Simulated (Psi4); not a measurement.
**Run report: BH₂F (charge −1), excited-state calculation**

- system: BH₂F, charge −1, multiplicity 2, SMILES [BH2-]F
- method: TDA (HCTH/407)/6-311G*, UKS (Psi4 1.11)

The geometry comes from this level: GFN2-xTB.

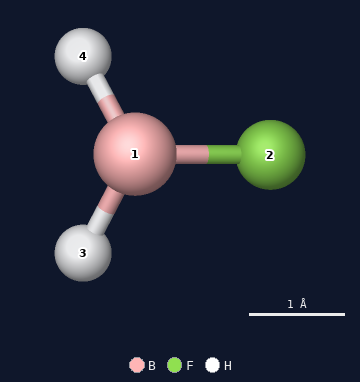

*The input geometry (ball-and-stick view, seen on its broad side; atoms are numbered from 1 in the order of the input).*

## Input file (run.py)
```python
import psi4

psi4.set_memory(1600000000)
psi4.set_num_threads(1)
psi4.core.set_output_file('run.log', False)

with open('bfh2.xyz') as f:
    atoms = ''.join(f.readlines()[2:])
molecule = psi4.geometry('-1 2\n' + atoms + 'symmetry c1\nno_reorient\nno_com')

psi4.set_options({
    'basis': '6-311G*',
    'reference': 'uks',
    'tdscf_states': 4,
    'tdscf_tda': True,
    'diis_max_vecs': 20,
})

energy_value = psi4.energy('td-hcth407', molecule=molecule)
print(f'td-hcth407 energy: {energy_value:.10f} Eh')
for k, v in sorted(psi4.core.scalar_variables().items()):
    print(f'{k:45s} {v:18.10f}')
```

## File bfh2.xyz
```
4
BFH2
B     -0.086340     0.304430     0.102380
F      1.031910    -0.468820     0.732960
H     -1.140340    -0.333670     0.256190
H      0.194760     0.498060    -1.091520
```

Command:
```bash
python run.py
```

## Output
```
=> Loading Basis Set <=

    Name: 6-311G*
    Role: ORBITAL
    Keyword: BASIS

         ---------------------------------------------------------
                                   SCF
                              UKS Reference
                        1 Threads,   1525 MiB Core
         ---------------------------------------------------------

  ==> Geometry <==

    Molecular point group: c1
    Full point group: C1

    Geometry (in Angstrom), charge = -1, multiplicity = 2:

       Center              X                  Y                   Z               Mass
    ------------   -----------------  -----------------  -----------------  -----------------
         B           -0.086340000000     0.304430000000     0.102380000000    11.009305360000
         F            1.031910000000    -0.468820000000     0.732960000000    18.998403162730
         H           -1.140340000000    -0.333670000000     0.256190000000     1.007825032230
         H            0.194760000000     0.498060000000    -1.091520000000     1.007825032230

  Running in c1 symmetry.

  Rotational constants: A =      5.14100  B =      0.46001  C =      0.44726 [cm^-1]
  Rotational constants: A = 154123.36824  B =  13790.82823  C =  13408.43310 [MHz]
  Nuclear repulsion =   24.681591575925811

  Charge       = -1
  Multiplicity = 2
  Electrons    = 17
  Nalpha       = 9
  Nbeta        = 8

  ==> Algorithm <==

  SCF Algorithm Type is DF.
  DIIS enabled.
  MOM disabled.
  Fractional occupation disabled.
  Guess Type is SAD.
  Energy threshold   = 1.00e-06
  Density threshold  = 1.00e-06
  Integral threshold = 1.00e-12

  ==> Primary Basis <==

  Basis Set: 6-311G*
    Blend: 6-311G*
    Number of shells: 22
    Number of basis functions: 42
    Number of Cartesian functions: 44
    Spherical Harmonics?: true
    Max angular momentum: 2

  ==> DFT Potential <==

   => LibXC <=

    Version 7.1.2

   => Composite Functional: HCTH407 <=

    HCTH407 GGA Exchange-Correlation Functional

    Deriv               =              1
    GGA                 =           TRUE
    Meta                =          FALSE

    Exchange Hybrid     =          FALSE
    MP2 Hybrid          =          FALSE

   => Exchange-Correlation Functionals <=

    1.0000         HCTH/407

   => LibXC Density Thresholds  <==

    XC_GGA_XC_HCTH_407:  1.00E-14

   => Molecular Quadrature <=

    Radial Scheme          =       TREUTLER
    Pruning Scheme         =           NONE
    Nuclear Scheme         =       TREUTLER

    Blocking Scheme        =         OCTREE
    BS radius alpha        =              1
    Pruning alpha          =              1
    Radial Points          =             75
    Spherical Points       =            302
    Total Points           =          87729
    Total Blocks           =            699
    Max Points             =            256
    Max Functions          =             42
    Weights Tolerance      =       1.00E-15

   => Loading Basis Set <=

    Name: (6-311G* AUX)
    Role: JKFIT
    Keyword: DF_BASIS_SCF

  ==> Integral Setup <==

  DFHelper Memory: AOs need 0.004 GiB; user supplied 1.024 GiB.
  SCF_SUBTYPE=INCORE selected. In-core MEM_DF algorithm will be used.
  Using in-core AOs.

  ==> MemDFJK: Density-Fitted J/K Matrices <==

    J tasked:                   Yes
    K tasked:                    No
    wK tasked:                   No
    Memory [MiB]:              1048
    Algorithm:                 Core
    Schwarz Cutoff:           1E-12
    Mask sparsity (%):       0.0000
    Fitting Condition:        1E-10

   => Auxiliary Basis Set <=

  Basis Set: (6-311G* AUX)
    Blend: CC-PVTZ-JKFIT
    Number of shells: 70
    Number of basis functions: 218
    Number of Cartesian functions: 262
    Spherical Harmonics?: true
    Max angular momentum: 4

  Cached 100.0% of DFT collocation blocks in 0.094 [GiB].

  Minimum eigenvalue in the overlap matrix is 1.5620074450E-02.
  Reciprocal condition number of the overlap matrix is 3.5186072313E-03.
    Using symmetric orthogonalization.

  ==> Pre-Iterations <==

  SCF Guess: Superposition of Atomic Densities via on-the-fly atomic UHF (no occupation information).

   -------------------------
    Irrep   Nso     Nmo
   -------------------------
     A         42      42
   -------------------------
    Total      42      42
   -------------------------

  ==> Iterations <==

                           Total Energy        Delta E     RMS |[F,P]|

   @DF-UKS iter SAD:  -125.34100288118830   -1.25341e+02   0.00000e+00
   @DF-UKS iter   1:  -125.72154989527527   -3.80547e-01   1.31590e-02 ADIIS/DIIS
   @DF-UKS iter   2:  -125.56541412919169    1.56136e-01   2.03690e-02 ADIIS/DIIS
   @DF-UKS iter   3:  -125.88070592885023   -3.15292e-01   4.77873e-03 ADIIS/DIIS
   @DF-UKS iter   4:  -125.89828511204564   -1.75792e-02   8.97680e-04 ADIIS/DIIS
   @DF-UKS iter   5:  -125.89900044696078   -7.15335e-04   2.08956e-04 ADIIS/DIIS
   @DF-UKS iter   6:  -125.89904582771459   -4.53808e-05   3.69851e-05 DIIS
   @DF-UKS iter   7:  -125.89904740571573   -1.57800e-06   1.03636e-05 DIIS
   @DF-UKS iter   8:  -125.89904751880781   -1.13092e-07   1.86953e-06 DIIS
   @DF-UKS iter   9:  -125.89904752496622   -6.15842e-09   5.02213e-07 DIIS
  Energy and wave function converged.

  ==> Post-Iterations <==

   Electrons on quadrature grid:
      Nalpha   =    9.0000014896 ; deviation = 1.490e-06
      Nbeta    =    8.0000009155 ; deviation = 9.155e-07
      Ntotal   =   17.0000024050 ; deviation = 2.405e-06

   @Spin Contamination Metric:   4.569132241E-03
   @S^2 Expected:                7.500000000E-01
   @S^2 Observed:                7.545691322E-01
   @S   Expected:                5.000000000E-01
   @S   Observed:                5.000000000E-01

    Orbital Energies [Eh]
    ---------------------

    Alpha Occupied:

       1A    -23.913806     2A     -6.269780     3A     -0.785837
       4A     -0.208958     5A     -0.111557     6A     -0.103325
       7A     -0.081848     8A     -0.008427     9A      0.120233

    Alpha Virtual:

      10A      0.273304    11A      0.298887    12A      0.317283
      13A      0.430003    14A      0.469570    15A      0.510701
      16A      0.580784    17A      0.663517    18A      0.707936
      19A      1.023807    20A      1.024077    21A      1.085761
      22A      1.162438    23A      1.278073    24A      1.306715
      25A      1.336974    26A      1.438762    27A      1.838915
      28A      1.945188    29A      2.066356    30A      2.177156
      31A      2.552023    32A      2.612281    33A      3.958706
      34A      3.962426    35A      4.067007    36A      4.073148
      37A      4.451017    38A      6.231597    39A      6.258252
      40A      6.332345    41A     14.232852    42A     66.765924

    Beta Occupied:

       1A    -23.911568     2A     -6.266201     3A     -0.780113
       4A     -0.191775     5A     -0.100328     6A     -0.096471
       7A     -0.067220     8A     -0.001335

    Beta Virtual:

       9A      0.180990    10A      0.272518    11A      0.300770
      12A      0.320623    13A      0.419764    14A      0.472980
      15A      0.529005    16A      0.598047    17A      0.679195
      18A      0.724842    19A      1.066969    20A      1.073973
      21A      1.114840    22A      1.219517    23A      1.303457
      24A      1.323869    25A      1.349170    26A      1.466038
      27A      1.837487    28A      1.995864    29A      2.078526
      30A      2.192945    31A      2.556246    32A      2.618894
      33A      3.966501    34A      3.970155    35A      4.075879
      36A      4.076560    37A      4.457920    38A      6.244542
      39A      6.262287    40A      6.337506    41A     14.240950
      42A     66.770101

    Final Occupation by Irrep:
              A
    DOCC [     8 ]
    SOCC [     1 ]
    NA   [     9 ]
    NB   [     8 ]

  @DF-UKS Final Energy:  -125.89904752496622

   => Energetics <=

    Nuclear Repulsion Energy =             24.6815915759258111
    One-Electron Energy =                -227.4535286841367281
    Two-Electron Energy =                  92.3531688778917186
    DFT Exchange-Correlation Energy =     -15.4802792946470138
    Empirical Dispersion Energy =           0.0000000000000000
    VV10 Nonlocal Energy =                  0.0000000000000000
    Total Energy =                       -125.8990475249662211

  UHF NO Occupations:
  HONO-2 :    7  A 1.9993633
  HONO-1 :    8  A 1.9988359
  HONO-0 :    9  A 1.0000000
  LUNO+0 :   10  A 0.0011641
  LUNO+1 :   11  A 0.0006367
  LUNO+2 :   12  A 0.0003381
  LUNO+3 :   13  A 0.0001305

Computation Completed

Properties will be evaluated at   0.000000,   0.000000,   0.000000 [a0]

Properties computed using the SCF density matrix

 Multipole Moments:

 ------------------------------------------------------------------------------------
     Multipole            Electronic (a.u.)      Nuclear  (a.u.)        Total (a.u.)
 ------------------------------------------------------------------------------------

 L = 1.  Multiply by 2.5417464519 to convert [e a0] to [Debye]
 Dipole X            :        -15.1507251           14.9475636           -0.2031615
 Dipole Y            :          4.5337080           -4.7863739           -0.2526659
 Dipole Z            :        -12.2117831           11.8546488           -0.3571343
 Magnitude           :                                                    0.4823480

 ------------------------------------------------------------------------------------

	total time  =          4 seconds =       0.07 minutes

******************************************************************************************
**********                               WARNING                                **********
**********       The names of excited state variables changed between 1.5       **********
**********     and 1.6. For a quick solution, remove the symmetry specifier     **********
**********   from the variable name. For full details, see 'Notes on Psivars'   **********
**********                        in the documentation.                         **********
******************************************************************************************

         ---------------------------------------------------------
                         TDSCF excitation energies
         ---------------------------------------------------------

  ==> Options <==

     Residual threshold  : 1.0000e-04
     Initial guess       : denominators
     Reference           : UHF
     Solver type         : TDA (Davidson)

  ==> Requested Excitations <==

      4 singlet states with A symmetry

  ==> Seeking the lowest 4 singlet states with A symmetry

                         Generalized Davidson Solver

  ==> Options <==

    Max number of iterations        = 60
    Eigenvector tolerance           = 1.0000e-04
    Max number of expansion vectors = 800

  => Iterations <=
                           Max[D[value]]     Max[|R|]   # vectors
  DavidsonSolver iter   1:   2.01180e-01  4.67942e-02     16
  DavidsonSolver iter   2:   1.69667e-03  9.20862e-03     20
  DavidsonSolver iter   3:   8.38300e-05  2.19490e-03     24
  DavidsonSolver iter   4:   3.92842e-06  2.54490e-04     28
  DavidsonSolver iter   5:   6.61455e-08  6.03797e-05     30      Converged

******************************************************************************************
**********                               WARNING                                **********
**********  Length-gauge rotatory strengths are **NOT** gauge-origin invariant  **********
******************************************************************************************

                                    Excitation Energy         Total Energy        Oscillator Strength             Rotatory Strength
     #   Sym: GS->ES (Trans)        au              eV              au          au (length)    au (velocity)    au (length)    au (velocity)
    ---- -------------------- --------------- --------------- --------------- --------------- --------------- --------------- ---------------
     1        A->A (1 A)       0.15365         4.18111        -125.74539       0.0361          0.0160         -0.0000          0.0000
     2        A->A (1 A)       0.17709         4.81898        -125.72195       0.0068          0.0400          0.0000          0.0000
     3        A->A (1 A)       0.18118         4.93017        -125.71787       0.0052          0.0004         -0.0000         -0.0000
     4        A->A (1 A)       0.19982         5.43747        -125.69922       0.0583          0.0274          0.0000          0.0000

Contributing excitations
Only contributions with abs(coeff) > 1.00e-01 will be printed:

Excited State    1 (1 A):   0.15365 au   296.53 nm f = 0.0361
Alpha orbitals:
  Sums of squares: Xssq =  9.965157e-01
      9a (a) ->  10a (a)    0.997477 (99.496%)
Beta orbitals:
  Sums of squares: Xssq =  3.484336e-03

Excited State    2 (1 A):   0.17709 au   257.28 nm f = 0.0068
Alpha orbitals:
  Sums of squares: Xssq =  9.965809e-01
      9a (a) ->  11a (a)    0.997860 (99.572%)
Beta orbitals:
  Sums of squares: Xssq =  3.419069e-03

Excited State    3 (1 A):   0.18118 au   251.48 nm f = 0.0052
Alpha orbitals:
  Sums of squares: Xssq =  4.134416e-02
      9a (a) ->  12a (a)    0.197258 ( 3.891%)
Beta orbitals:
  Sums of squares: Xssq =  9.586558e-01
      8a (b) ->   9a (b)   -0.978210 (95.689%)

Excited State    4 (1 A):   0.19982 au   228.02 nm f = 0.0583
Alpha orbitals:
  Sums of squares: Xssq =  9.565784e-01
      9a (a) ->  12a (a)   -0.976644 (95.383%)
Beta orbitals:
  Sums of squares: Xssq =  4.342156e-02
      8a (b) ->   9a (b)   -0.199334 ( 3.973%)

******************************************************************************************
**********                               WARNING                                **********
**********       The names of excited state variables changed between 1.5       **********
**********     and 1.6. For a quick solution, remove the symmetry specifier     **********
**********   from the variable name. For full details, see 'Notes on Psivars'   **********
**********                        in the documentation.                         **********
******************************************************************************************
```

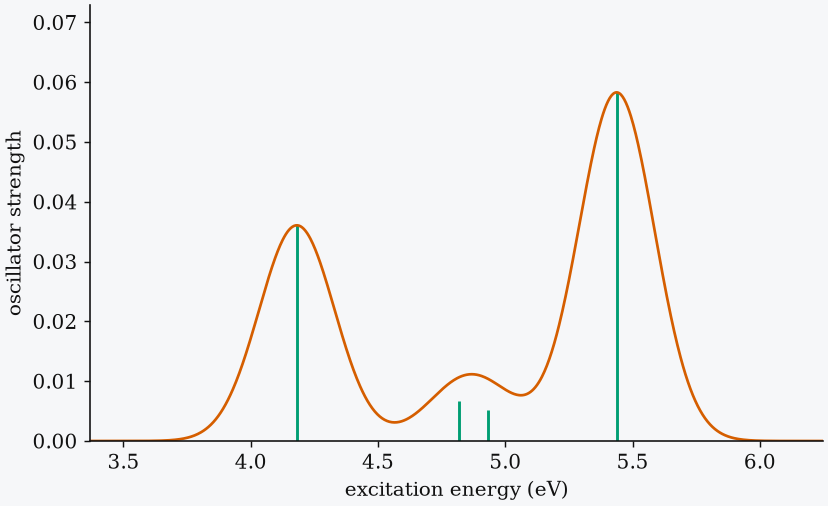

*Computed excitations as sticks (degenerate states added up, dark ones marked on the axis), with a Gaussian envelope of 0.35 eV full width at half maximum, scaled to the tallest.*

Of the 4 states the lowest lies at 4.18 eV (f = 0.036); the strongest line is at 5.44 eV, or 228 nm (f = 0.058).

## Key numbers

- outcome: converged
- total energy: −125.899048 hartree
- basis functions: 42
- ⟨S²⟩: 0.755
- lowest excitation: 4.18 eV
- hardware: 1 thread of Intel Xeon (Sapphire Rapids), 16 GiB of memory available, shared host
- wall time: 12 s
- peak memory: 0.3 GiB

## Notes

Settings noted for this run: diis_max_vecs set to 20. Also noted for this run: unbound anion.
